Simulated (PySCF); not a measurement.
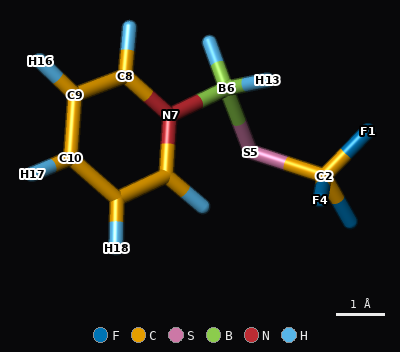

Starting structure of C6H7BF3NS. The picture is a stick view, seen at a tilt.

The start comes from GFN2-xTB. Its atoms were then displaced at random by about 0.01 Å.

All numbers below come from PBE0-D3(BJ)/def2-SVP geometry optimisation, gas phase (PySCF 2.14.0, density-fitted response routines).

```xyz
19

F     3.8456    1.0945    0.8955
C     3.3403    0.0901    0.1750
F     4.3783   -0.5220   -0.3767
F     2.8711   -0.7716    1.0783
S     2.1469    0.5716   -1.0828
B     0.7867    1.3673    0.0590
N    -0.4450    0.4096    0.0643
C    -1.6581    0.9495    0.1224
C    -2.8163    0.1747    0.2149
C    -2.6945   -1.2149    0.2072
C    -1.4277   -1.7606    0.1395
C    -0.3216   -0.9123    0.0702
H     1.1732    1.4234    1.1601
H     0.4635    2.4042   -0.3986
H    -1.7260    2.0112    0.1226
H    -3.7822    0.6574    0.2486
H    -3.5623   -1.8342    0.2446
H    -1.2769   -2.8190    0.1350
H     0.6745   -1.3117    0.0022
```

Question: What does the optimiser find from here?

Answer: Over 8 geometry steps the energy falls by 4.75 kcal/mol. F4 moves most after the best rigid fit: 0.30 Å. Largest moves by element: F 0.30 Å, S 0.18 Å, H 0.14 Å, B 0.07 Å, C 0.07 Å, N 0.02 Å. Near-neighbour distances that change, for instance: B6–N7 1.560 → 1.611 Å, B6–H13 1.168 → 1.216 Å, S5–B6 1.946 → 1.901 Å, B6–H14 1.179 → 1.217 Å. Among the angles between lasting bonds that change: N7–B6–H14 109.0° → 105.7°, S5–B6–N7 107.6° → 110.7°, C9–C8–H15 120.0° → 122.8°.

The structure at the end:

```xyz
19

F     3.7676    0.9087    1.0577
C     3.3139    0.0290    0.1685
F     4.3687   -0.5020   -0.4486
F     2.7468   -0.9656    0.8886
S     2.2059    0.7411   -1.0530
B     0.8118    1.4295    0.0410
N    -0.4475    0.4241    0.0602
C    -1.6788    0.9533    0.0996
C    -2.8136    0.1619    0.1874
C    -2.6662   -1.2227    0.2313
C    -1.3835   -1.7614    0.1865
C    -0.2942   -0.9068    0.0980
H     1.1755    1.5582    1.1940
H     0.4020    2.4606   -0.4577
H    -1.7207    2.0428    0.0532
H    -3.7972    0.6330    0.2121
H    -3.5412   -1.8734    0.2960
H    -1.2149   -2.8388    0.2168
H     0.7349   -1.2644    0.0498
```

The end point in the same view:

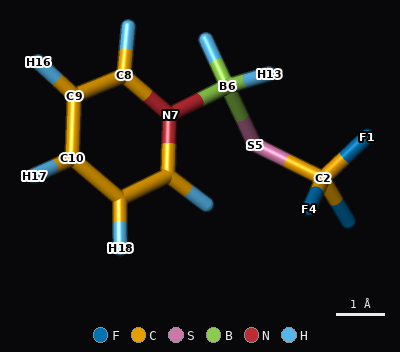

Cost: the PBE0-D3(BJ)/def2-SVP geometry optimisation behind this (19 atoms in its input) took 3.3 min of wall time on one thread of Arm Neoverse V2, with a peak memory of 1 GiB. The host was shared with other jobs.
